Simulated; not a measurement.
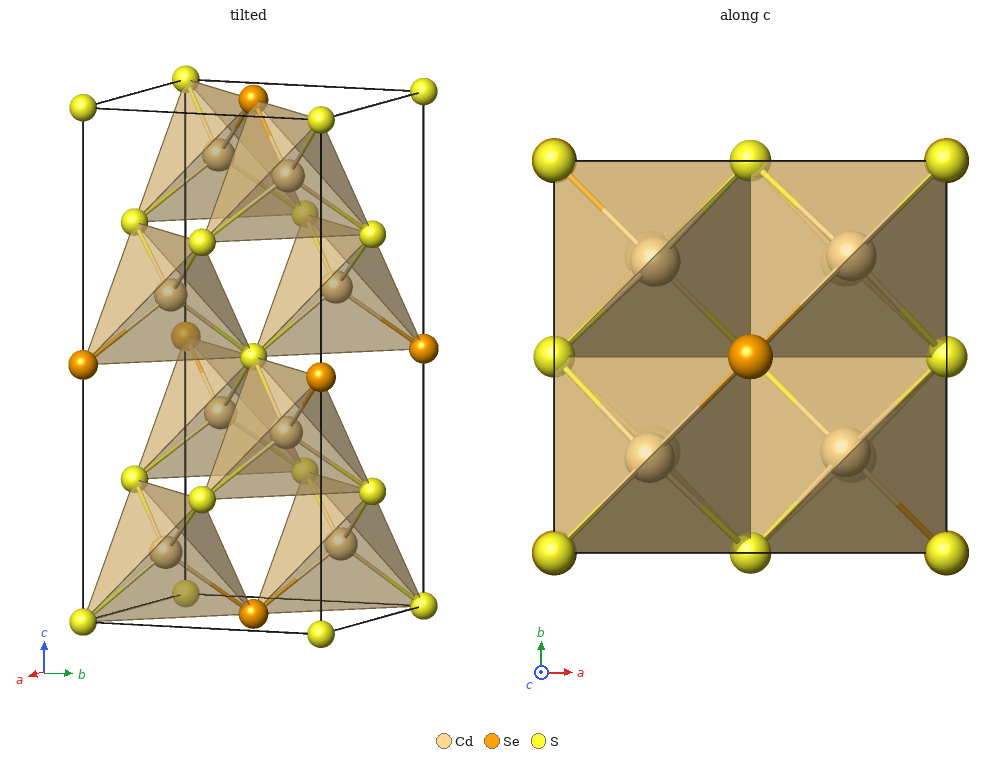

We look at a polyhedral model of the crystal slightly off an axis and along the c axis. The edges of the conventional unit cell are marked.

Cd4SeS3, space group I-42m (No. 121), a = 5.993 Å, b = 5.993 Å, c = 11.978 Å, α = 90.00°, β = 90.00°, γ = 90.00°. The structure was taken from a structure type filled with these elements by a generator (whether the compound takes this form wasn't checked). Earlier steps of the study may have refined or changed the cell and positions. The program was used for an electronic-structure calculation on it.

This one geometry was computed with an electronic-structure code (DFT, plane waves, PAW) at three levels of theory: LDA, r2SCAN and PBE.

Which level gives the highest pressure at this volume, and what does that say about its equilibrium volume?

Answer. Highest: PBE (0.0 GPa), which points to the largest equilibrium volume. Lowest, with the smallest volume: LDA (-4.7 GPa). Levels within 0.5 GPa of each other can't be told apart.

How does the band gap change with the level of theory?

Answer. LDA: a gap of 0.61 eV, direct; PBE: a gap of 0.89 eV, direct; r2SCAN: a gap of 1.34 eV, direct.

Collect the results in a table.

Answer.
| level | cutoff (eV) | k-mesh of the run's cell | gap (eV) | pressure (GPa) |
| --- | --- | --- | --- | --- |
| LDA | 420 | 6×6×6 | 0.61 | -4.7 |
| r2SCAN | 500 | 6×6×6 | 1.34 | -1.4 |
| PBE | 420 | 6×6×6 | 0.89 | 0.0 |

Gaps are taken on the k-mesh, the band path or extra points of each run.

Wall-clock times with 8 atoms in the input: LDA single point, 81 s; PBE single point, 85 s; r2SCAN single point, 2 min. They ran on 4 threads of Arm Neoverse V2. Launch command: `dft run input.yaml --threads 4 --pin off --max-ram 8192MiB --backend cpu --events-out ev --progress --plain --runs-dir out`. The times give a sense of scale, and aren't a controlled comparison. The hosts were shared with other jobs. The program was a development build.
